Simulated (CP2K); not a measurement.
# C4H5F (SMILES C=C=CCF): a chain of runs

We compute a geometry optimisation (AM1), then a structure relaxation of C4H5F. 

The results are computed with CP2K 2026.2.

2 further runs of the same task are left out: 2 set aside as unsound or not needed.

## Step 1: The system as given

The species is C4H5F (10 atoms), meant as a singlet with charge 0. As SMILES, `C=C=CCF`. The coordinates come from a PBE0-D4/def2-TZVP relaxation. This is one conformer, not always the lowest. The run starts from this shape.

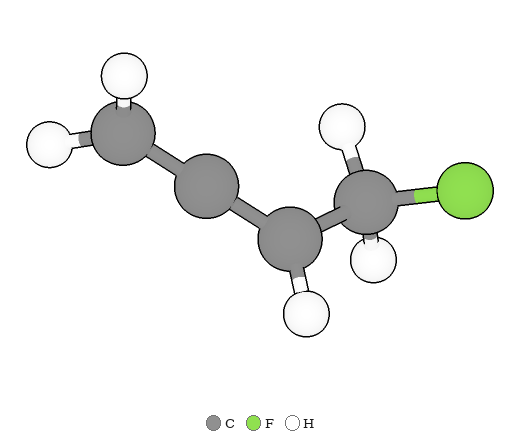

Viewed from a chosen angle; carbon grey, fluorine green, hydrogen white.

## Step 2: A geometry optimisation at AM1 (run 1)

Input file qs.inp:

```
&global
 project_name qs
 run_type GEO_OPT
 print_level LOW
&end global

&force_eval
 method QUICKSTEP
 &dft
  &qs
   method AM1
   eps_default 1.0E-10
   &se
    &coulomb
     cutoff [angstrom] 50
     rc_range [angstrom] 0
    &end coulomb
    &exchange
     cutoff [angstrom] 50
     rc_range [angstrom] 0
    &end exchange
   &end se
  &end qs
  # no periodic images
  &poisson
   periodic NONE
   poisson_solver ANALYTIC
  &end poisson
  &scf
   scf_guess ATOMIC
   eps_scf 1.0E-06
   max_scf 80
   added_mos 8
   &diagonalization
    algorithm STANDARD
   &end diagonalization
   &mixing
    method DIRECT_P_MIXING
    alpha 0.4
   &end mixing
  &end scf
  &print
   &moments
    periodic F
    reference COM
    max_moment 1
   &end moments
   &mulliken OFF
   &end mulliken
   &hirshfeld OFF
   &end hirshfeld
  &end print
 &end dft
 # structure
 &subsys
  # box in angstrom
  &cell
   abc 14.2 15.9 16.5
   periodic NONE
  &end cell
  &coord
   C      0.198200     1.242700     1.677000
   C     -0.113600     0.304900     0.834600
   C     -0.427100    -0.623200    -0.022400
   C      0.077300    -0.635800    -1.426200
   F      0.795900    -1.797000    -1.666300
   H      1.062700     1.147400     2.325700
   H     -0.397600     2.145700     1.759600
   H     -1.091000    -1.431500     0.274800
   H     -0.753400    -0.621800    -2.139300
   H      0.731800     0.217700    -1.614600
  &end coord
  &topology
   &center_coordinates
   &end center_coordinates
  &end topology
 &end subsys
&end force_eval

# ionic moves
&motion
 &geo_opt
  optimizer LBFGS
  max_iter 100
  max_force 4.5E-04
  rms_force 3.0E-04
 &end geo_opt
 &print
  &trajectory
   &each
    geo_opt 1
   &end each
  &end trajectory
  &forces ON
   &each
    geo_opt 1
   &end each
  &end forces
  &restart OFF
  &end restart
  &restart_history OFF
  &end restart_history
 &end print
&end motion
```

On the command line:

```bash
$ OMP_NUM_THREADS=1 cp2k.psmp -i qs.inp > qs.out 2>&1
```

Log:

```text
CP2K| version string:                                       CP2K version 2026.2
 CP2K| Input file name                                                    qs.inp

 GLOBAL| Basis set file name                                           BASIS_SET
 GLOBAL| Potential file name                                           POTENTIAL
 GLOBAL| Coordinate file name                                      __STD_INPUT__
 GLOBAL| Method name                                                        CP2K
 GLOBAL| Project name                                                         qs
 GLOBAL| Run type                                                        GEO_OPT
 GLOBAL| FFT library                                                       FFTW3
 GLOBAL| Diagonalization library                                       ScaLAPACK
 GLOBAL| Global print level                                                  LOW
 GLOBAL| Total number of message passing processes                             1
 GLOBAL| Number of threads for this process                                    1
 GLOBAL| CPU model name                          Intel(R) Xeon(R) Platinum 8488C

 GENERATE|  Preliminary Number of Bonds generated:                             0
 GENERATE|  Achieved consistency in connectivity generation.

                                   2008 - 2015

 SEMIEMPIRICAL|                             Coulomb Integral cutoff/taper values
 SEMIEMPIRICAL| Cutoff [a.u.]                                             94.486
 SEMIEMPIRICAL| Taper  [a.u.]                                             94.486
 SEMIEMPIRICAL| Range  [a.u.]                                              0.000

 SEMIEMPIRICAL|                            Exchange Integral cutoff/taper values
 SEMIEMPIRICAL| Cutoff [a.u.]                                             94.486
 SEMIEMPIRICAL| Taper  [a.u.]                                             94.486
 SEMIEMPIRICAL| Range  [a.u.]                                              0.000

 TOTAL NUMBERS AND MAXIMUM NUMBERS

  Total number of            - Atomic kinds:                                   3
                             - Atoms:                                         10
                             - Shell sets:                                    15
                             - Shells:                                        15
                             - Primitive Cartesian functions:                 90
                             - Cartesian basis functions:                     25
                             - Spherical basis functions:                     25

  Maximum angular momentum of the orbital basis functions:                     1

 SCF PARAMETERS         Density guess:                                    ATOMIC
                        --------------------------------------------------------
                        max_scf:                                              80
                        max_scf_history:                                       0
                        max_diis:                                              4
                        --------------------------------------------------------
                        eps_scf:                                        1.00E-06
                        eps_scf_history:                                0.00E+00
                        eps_diis:                                       1.00E-01
                        eps_eigval:                                     1.00E-05
                        --------------------------------------------------------
                        level_shift [a.u.]:                             0.000000
                        added MOs                                         8    0
                        --------------------------------------------------------
                        Mixing method:                           DIRECT_P_MIXING
                        --------------------------------------------------------
                        No outer SCF

 *******************************************************************************
 ***                     STARTING GEOMETRY OPTIMIZATION                      ***
 ***                                 L-BFGS                                  ***
 *******************************************************************************

 L-BFGS| RUNNING THE L-BFGS-B CODE
 L-BFGS| Machine precision = 2.220D-16

 L-BFGS| N =           30    M =            5
 L-BFGS| This problem is unconstrained.

 L-BFGS| At X0         0 variables are exactly at the bounds

 --------------------------
 OPTIMIZATION STEP:      1
 --------------------------

 Extrapolation method: initial_guess

 Number of electrons:                                                         28
 Number of occupied orbitals:                                                 14
 Number of molecular orbitals:                                                22

 Number of orbital functions:                                                 25
 Number of independent orbital functions:                                     25

 SCF WAVEFUNCTION OPTIMIZATION

[... 81 lines left out ...]
 SE_DIPOLE| Moment [a.u.]           0.17043206      -0.33104615      -0.42881344
[... 66 lines left out ...]
 OPT| Convergence limit for RMS step size                           0.0015000000
[... 67 lines left out ...]
 OPT| Total energy [hartree]                                      -39.1272573790
[... 66 lines left out ...]
 SE_DIPOLE| Moment [a.u.]           0.30641461      -0.61968295      -0.20265737
[... 70 lines left out ...]
  Total energy [eV]:                                        -1064.71126561662413
[... 35 lines left out ...]
 OPT| RMS gradient is converged                                               NO
[... 69 lines left out ...]
 OPT| Convergence limit for maximum gradient                        0.0004500000
[... 66 lines left out ...]
 OPT| Maximum step size is converged                                          NO
[... 58 lines left out ...]
 SE_DIPOLE| Derivative [a.u.]       0.00000000       0.00000000       0.00000000
[... 71 lines left out ...]
 SE_DIPOLE| Dipole type                                             non-periodic
[... 61 lines left out ...]
 OPT| Maximum step size is converged                                          NO
[... 58 lines left out ...]
 SE_DIPOLE| Derivative [a.u.]       0.00000000       0.00000000       0.00000000
[... 71 lines left out ...]
 SE_DIPOLE| Dipole type                                             non-periodic
[... 61 lines left out ...]
  *** SCF run converged in     9 steps ***
[... 41 lines left out ...]
 OPT| Convergence limit for RMS gradient                            0.0003000000
[... 66 lines left out ...]
 OPT| RMS step size is converged                                              NO
[... 68 lines left out ...]
 OPT| Convergence limit for maximum step size                       0.0030000000
[... 57 lines left out ...]
 SE_DIPOLE| Moment [Debye]          0.76488861      -1.57273290      -0.52410824
[... 68 lines left out ...]
  Heat of formation [kcal/mol]:                                -9.76067856060289
[... 51 lines left out ...]
  Step     Update method      Time    Convergence         Total energy    Change
[... 49 lines left out ...]
 OPT| Maximum gradient is converged                                           NO
[... 96 lines left out ...]
  Heat of formation [kcal/mol]:                               -10.46857251463996
[... 62 lines left out ...]
 OPT| Convergence limit for maximum step size                       0.0030000000
[... 58 lines left out ...]
 SE_DIPOLE| Moment [Debye]         -0.08465291      -1.61335606      -0.81504035
[... 70 lines left out ...]
  Heat of formation [kcal/mol]:                               -10.48165636203562
[... 51 lines left out ...]
  Step     Update method      Time    Convergence         Total energy    Change
[... 51 lines left out ...]
 OPT| Maximum gradient is converged                                           NO
[... 69 lines left out ...]
 OPT| Convergence limit for RMS step size                           0.0015000000
[... 64 lines left out ...]
 OPT| Total energy [hartree]                                      -39.1287924300
[... 63 lines left out ...]
 SE_DIPOLE| Moment [a.u.]          -0.05759366      -0.63128690      -0.32421611
[... 68 lines left out ...]
  Total energy [eV]:                                        -1064.74867798292598
[... 35 lines left out ...]
 OPT| RMS gradient is converged                                               NO
[... 69 lines left out ...]
 OPT| Convergence limit for maximum gradient                        0.0004500000
[... 67 lines left out ...]
 OPT| Maximum step size is converged                                          NO
[... 58 lines left out ...]
 SE_DIPOLE| Derivative [a.u.]       0.00000000       0.00000000       0.00000000
[... 70 lines left out ...]
 SE_DIPOLE| Dipole type                                             non-periodic
[... 62 lines left out ...]
  *** SCF run converged in    10 steps ***
[... 41 lines left out ...]
 OPT| Convergence limit for RMS gradient                            0.0003000000
[... 66 lines left out ...]
 OPT| RMS step size is converged                                             YES
[... 68 lines left out ...]
 OPT| Convergence limit for maximum step size                       0.0030000000
[... 58 lines left out ...]
 SE_DIPOLE| Moment [Debye]         -0.19654214      -1.59020603      -0.84105575
[... 69 lines left out ...]
  Heat of formation [kcal/mol]:                               -10.49590093910933
[... 51 lines left out ...]
  Step     Update method      Time    Convergence         Total energy    Change
[... 10 lines left out ...]
  *** SCF run converged in     8 steps ***

  Core-core repulsion energy [eV]:                           1908.83081717773848
  Core Hamiltonian energy [eV]:                             -1702.90568798472736
  Two-electron integral energy [eV]:                        -2541.34818056251561
  Electronic energy [eV]:                                   -2973.57977826598517

  Total energy [eV]:                                        -1064.74896108824692

  Atomic reference energy [eV]:                              1064.29378850989656
  Heat of formation [kcal/mol]:                               -10.49652984645299

 SE_DIPOLE| Dipole type                                             non-periodic
 SE_DIPOLE| Moment [a.u.]          -0.07958028      -0.62497124      -0.33026163
 SE_DIPOLE| Moment [Debye]         -0.20227287      -1.58851829      -0.83944126
 SE_DIPOLE| Derivative [a.u.]       0.00000000       0.00000000       0.00000000

 ENERGY| Total FORCE_EVAL ( QS ) energy [hartree]            -39.128806043127206

 L-BFGS| At iterate   73    f= -3.91288D+01    |proj g|=  2.61968D-04

 OPT| **************************************************************************
 OPT| Step number                                                             73
 OPT| Optimization method                                                  LBFGS
 OPT| Total energy [hartree]                                      -39.1288060431
 OPT| Effective energy change [hartree]                            -0.0000010022
 OPT| Decrease in energy                                                     YES
 OPT| Used time [s]                                                        0.015
 OPT|
 OPT| Maximum step size                                             0.0018314380
 OPT| Convergence limit for maximum step size                       0.0030000000
 OPT| Maximum step size is converged                                         YES
 OPT|
 OPT| RMS step size                                                 0.0007489528
 OPT| Convergence limit for RMS step size                           0.0015000000
 OPT| RMS step size is converged                                             YES
 OPT|
 OPT| Maximum gradient                                              0.0002619681
 OPT| Convergence limit for maximum gradient                        0.0004500000
 OPT| Maximum gradient is converged                                          YES
 OPT|
 OPT| RMS gradient                                                  0.0001200066
 OPT| Convergence limit for RMS gradient                            0.0003000000
 OPT| RMS gradient is converged                                              YES
 OPT| **************************************************************************
 OPT| Estimated peak process memory after this step [MiB]                    188

 *******************************************************************************
 ***                    GEOMETRY OPTIMIZATION COMPLETED                      ***
 *******************************************************************************

 write_final_structure: Optimization converged, writing XYZ file gladly:
  qs-FINAL-1_73.xyz

 write_final_structure: Optimization converged, writing CIF file gladly:
  qs-FINAL-1_73.cif

 write_final_structure: Done!

                    Reevaluating energy at the minimum

 Extrapolation method: ASPC

 Number of electrons:                                                         28
 Number of occupied orbitals:                                                 14
 Number of molecular orbitals:                                                22

 Number of orbital functions:                                                 25
 Number of independent orbital functions:                                     25

 SCF WAVEFUNCTION OPTIMIZATION

  Step     Update method      Time    Convergence         Total energy    Change
  ------------------------------------------------------------------------------
     1 P_Mix/Diag. 0.40E+00    0.0     0.00043728       -39.1288038070 -3.91E+01
     2 P_Mix/Diag. 0.40E+00    0.0     0.00030327       -39.1288045030 -6.96E-07
     3 DIIS/Diag.  0.34E-04    0.0     0.00031027       -39.1288050101 -5.07E-07
     4 DIIS/Diag.  0.13E-04    0.0     0.00002366       -39.1288060387 -1.03E-06
     5 DIIS/Diag.  0.20E-04    0.0     0.00001621       -39.1288060317  7.05E-09
     6 DIIS/Diag.  0.15E-04    0.0     0.00004824       -39.1288060368 -5.11E-09
     7 DIIS/Diag.  0.42E-06    0.0     0.00000084       -39.1288060431 -6.32E-09

  *** SCF run converged in     7 steps ***

  Core-core repulsion energy [eV]:                           1908.83081717773848
  Core Hamiltonian energy [eV]:                             -1702.90569295332375
  Two-electron integral energy [eV]:                        -2541.34817062526781
  Electronic energy [eV]:                                   -2973.57977826595788

  Total energy [eV]:                                        -1064.74896108821918

  Atomic reference energy [eV]:                              1064.29378850989656
  Heat of formation [kcal/mol]:                               -10.49652984581539

 SE_DIPOLE| Dipole type                                             non-periodic
 SE_DIPOLE| Moment [a.u.]          -0.07958028      -0.62497087      -0.33026205
 SE_DIPOLE| Moment [Debye]         -0.20227288      -1.58851735      -0.83944232
 SE_DIPOLE| Derivative [a.u.]       0.00000000       0.00000000       0.00000000

 ENERGY| Total FORCE_EVAL ( QS ) energy [hartree]            -39.128806043125188

 MEMORY| Estimated peak process memory [MiB]                                 188

 -------------------------------------------------------------------------------
 -                                                                             -
 -                                T I M I N G                                  -
 -                                                                             -
 -------------------------------------------------------------------------------
 SUBROUTINE                       CALLS  ASD         SELF TIME        TOTAL TIME
                                MAXIMUM       AVERAGE  MAXIMUM  AVERAGE  MAXIMUM
 CP2K                                 1  1.0    0.004    0.004    1.487    1.487
 cp_geo_opt                           1  2.0    0.000    0.000    1.479    1.479
 geoopt_lbfgs                         1  3.0    0.001    0.001    1.479    1.479
 cp_opt_gopt_step                    73  4.0    0.010    0.010    1.465    1.465
 cp_eval_at                          81  5.0    0.009    0.009    1.455    1.455
 qs_forces                           80  6.0    0.005    0.005    1.432    1.432
 qs_energies                         81  7.0    0.003    0.003    1.315    1.315
 scf_env_do_scf                      81  8.0    0.002    0.002    1.170    1.170
 scf_env_do_scf_inner_loop          831  9.0    0.031    0.031    1.167    1.167
 qs_scf_new_mos                     831 10.0    0.006    0.006    0.845    0.845
 calculate_dm_sparse                911 11.0    0.003    0.003    0.525    0.525
 cp_dbcsr_plus_fm_fm_t              911 12.0    0.007    0.007    0.520    0.520
 dbcsr_multiply_generic             911 13.0    0.023    0.023    0.390    0.390
 rebuild_ks_matrix                  911 10.7    0.001    0.001    0.280    0.280
 build_se_fock_matrix               911 11.7    0.006    0.006    0.279    0.279
 -------------------------------------------------------------------------------

 -------------------------------------------------------------------------------
```

Wall time 2.4 s (1 thread of Intel Xeon Platinum 8488C (Sapphire Rapids), shared host); peak memory 0.19 GiB.

Step by step:

```csv
step,energy from the first frame kept (eV),largest force (eV/Å)
1,0.0000,0.8225
4,-0.0152,0.1320
7,-0.0186,0.1302
10,-0.0197,0.0451
13,-0.0204,0.1565
16,-0.0213,0.0634
19,-0.0224,0.0475
22,-0.0236,0.0947
25,-0.0250,0.3426
28,-0.0268,0.0791
31,-0.0310,0.2121
34,-0.0343,0.1123
37,-0.0367,0.1999
40,-0.0411,0.2850
43,-0.0452,0.2049
46,-0.0488,0.0886
49,-0.0501,0.0701
52,-0.0511,0.1881
55,-0.0520,0.0979
58,-0.0522,0.0296
61,-0.0525,0.0390
64,-0.0526,0.0277
67,-0.0527,0.0230
70,-0.0528,0.0327
73,-0.0529,0.0199
74,-0.0529,0.0199
```

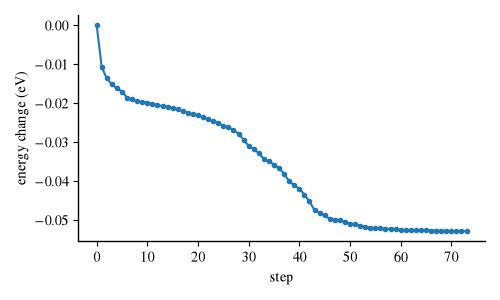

Energy along the run.

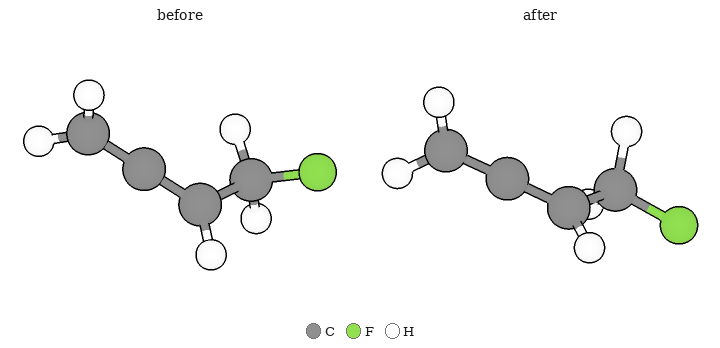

Before and after, at one scale.

After the run. Bond lengths: C1–C2 1.297 Å, C2–C3 1.302 Å, C3–C4 1.499 Å, C4–F5 1.382 Å, C1–H6 1.100 Å, C1–H7 1.100 Å, C3–H8 1.104 Å, C4–H9 1.127 Å, C4–H10 1.127 Å. Some angles: C1–C2–C3 179.1°, C2–C3–C4 122.9°, C3–C4–F5 112.0°, C2–C1–H6 122.4°, C2–C1–H7 122.2°, C2–C3–H8 121.3°, C4–C3–H8 115.8°, C3–C4–H9 109.7°, C3–C4–H10 109.9°, F5–C4–H9 108.4°.

(Part 1 of 2 ends here.)
